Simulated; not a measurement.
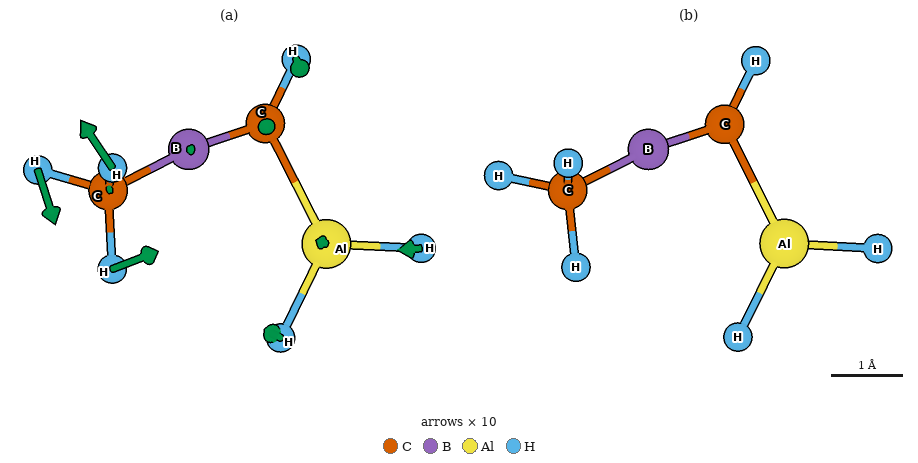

The structure of C$_{2}$H$_{6}$AlB before (left) and after (right) a relaxation, at one scale. The green arrows give the displacements, 10 times their true length.

The picture is a ball-and-stick view, seen at a tilt.



All numbers below come from an electronic-structure code, RKS PBE0-D4/def2-TZVP.

Input
```yaml
crystal:
  periodic: [false, false, false]
  atoms:
    - {symbol: C, position_ang: [0.004926, -0.221120, -1.791290]}
    - {symbol: B, position_ang: [0.801865, -0.323048, -0.483313]}
    - {symbol: C, position_ang: [1.374798, -0.381518, 0.777832]}
    - {symbol: Al, position_ang: [-0.119283, 0.063998, 1.921151]}
    - {symbol: H, position_ang: [-1.070296, -0.075006, -1.550652]}
    - {symbol: H, position_ang: [0.331306, 0.635364, -2.416444]}
    - {symbol: H, position_ang: [0.088379, -1.151131, -2.391268]}
    - {symbol: H, position_ang: [2.351526, -0.588145, 1.230720]}
    - {symbol: H, position_ang: [0.087117, 0.133384, 3.507297]}
    - {symbol: H, position_ang: [-1.548747, 0.359991, 1.254053]}
basis:
  gaussian: {orbitals: def2-TZVP}
hamiltonian: {xc: pbe0, dispersion: d4}
relax: {f_tol: 0.005, max_steps: 200}
```

Launched with:
```bash
dft run in.yaml --threads 2 --pin off --events-out ev --progress --plain --max-ram 4352MiB
```

Question: What changed between the two?

Answer: The energy falls by 3.41 kJ/mol in 10 accepted moves (11 points after the start). Largest force component: 0.63 eV/Å at the start, 0.0035 eV/Å at the end. The line search rejected the trial step at point 10 of the run, counted from 0. H5 moves most after the best rigid fit: 0.10 Å. By element the largest moves are H 0.10 Å, C 0.03 Å, Al 0.02 Å, B 0.01 Å. Some distances before and after: B2–C3 1.386 → 1.368 Å, C3–H8 1.096 → 1.079 Å, C1–H6 1.109 → 1.093 Å, C1–H5 1.111 → 1.095 Å. The run took 49 s on 2 threads of Arm Neoverse V1 (shared host).
